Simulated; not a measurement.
# Work function of 1 layers of Pb on Ag(111)

A slab of 1 layers of Pb on Ag(111) between vacuum on both sides (LDA, 18 × 18 k-points in the plane). The curve is the electrostatic potential energy of an electron, averaged over planes parallel to the surface; zero is the Fermi level.

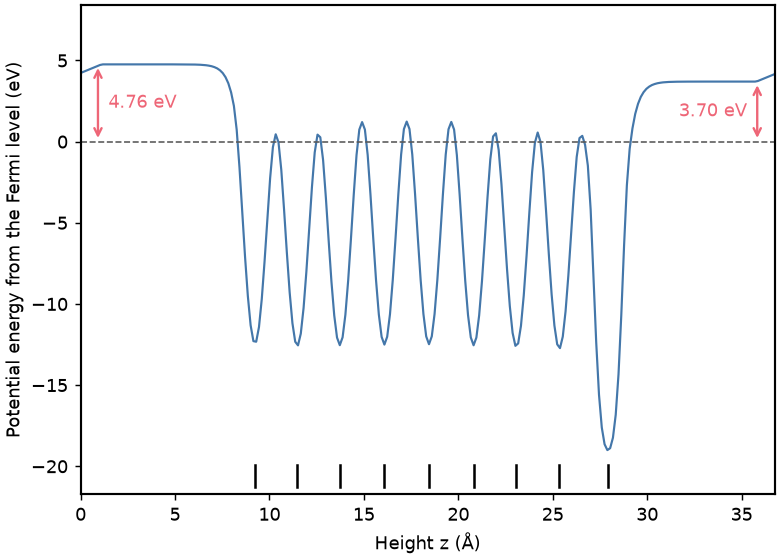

Away from the slab the potential is flat, and its height above the Fermi level is the work function: 3.70 eV on the upper face and 4.76 eV on the lower one. The difference of 1.06 eV is the step that the slab's dipole makes between its two sides. The kink at the cell's edge is the counter-step of the dipole correction. The ticks at the foot mark the nine atomic layers, 18.7 Å from the first to the last. Near the atoms the curve depends on how their cores are smoothed; only its flat parts count here.

Unless a measurement is named, the values are calculated.

Measured cost: 2 min on 4 threads of Arm Neoverse V1, shared host (SCF, bands and DOS, LDA, Ag8Pb, 9 atoms, k-mesh 18×18×1, cutoff 420 eV).
